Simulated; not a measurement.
## C$_{2}$F$_{3}$: single-point calculation

C$_{2}$F$_{3}$, multiplicity 2, computed with CAM-B3LYP/def2-SVP, UKS.

The geometry was optimised with r2SCAN/def2-SVP.

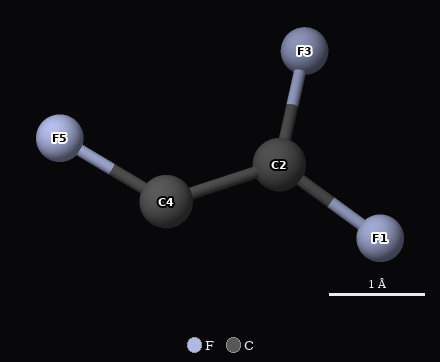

**Figure 1.** The structure (ball-and-stick view, seen at a tilt; atoms are numbered from 1 in the order of the input). Bond lengths as drawn: C–C 1.33 Å and C–F 1.30 to 1.32 Å.

Input file:
```yaml
crystal:
  periodic: [false, false, false]
  atoms:
    - {symbol: F, position_ang: [1.983850, -0.270157, 0.621029]}
    - {symbol: C, position_ang: [1.338473, -0.079213, -0.508693]}
    - {symbol: F, position_ang: [2.154206, -0.046450, -1.548612]}
    - {symbol: C, position_ang: [0.021830, 0.061961, -0.577784]}
    - {symbol: F, position_ang: [-0.728929, 0.254539, -1.626400]}
basis:
  gaussian:
    orbitals: def2-SVP
magnetization:
  spin_polarized: true
  initial_magnetization: 1
hamiltonian:
  xc: {name: CAM-B3LYP}
```

Run on 8 threads of Arm Neoverse V2, 24 GiB of memory available, shared host.

Run as:
```bash
dft run run.yaml --threads 8 --pin off --max-ram 17400MiB --events-out events.jsonl --progress --plain --runs-dir runs
```

Log:
```
Functional definition: CAM-B3LYP
  name "CAM-B3LYP"
  parameter alpha = 0.19
  parameter beta = 0.46
  parameter omega = 0.33/bohr
  parameter ac = 0.81
  exchange = (1 - alpha - beta)*b88_x + beta*b88_x_sr(omega) + alpha*exact_x + beta*exact_x_lr(omega)
  correlation = (1 - ac)*vwn5_c + ac*lyp_c
682 factors; integrals over basis functions are off by at most 1.3e-3 eV
141 factors; integrals over basis functions are off by at most 7.4e-6 eV
mean field evaluation 1: about -10208.1571 eV, gradient 2.0e1 eV
mean field evaluation 2: about -10208.3999 eV, gradient 1.9e1 eV
mean field evaluation 4: about -10209.4925 eV, gradient 7.9e-1 eV
mean field evaluation 8: about -10209.6525 eV, gradient 2.0e-1 eV
mean field evaluation 16: about -10209.6552 eV, gradient 1.9e-3 eV
mean field -10209.65517272 eV, -375.1979072446 hartree, gradient 5.5e-5 eV, S^2 0.764577; 2 other end points of the search recorded, 0 dependent functions left out
reference -10209.65523226 eV, -375.1979094327 hartree; 20, 19 occupied and 50, 51 virtual orbitals, 682 factors
Total energy: -10209.65523226 eV, -375.1979094327 hartree
```

Results in brief:

- outcome: converged
- total energy: −375.197909 hartree
- basis functions: 70
- ⟨S²⟩: 0.765
- SCF solution under orbital rotations: stable
- wall time: 0.56 s (CPU time 3.2 s)
- peak memory: 0.17 GiB
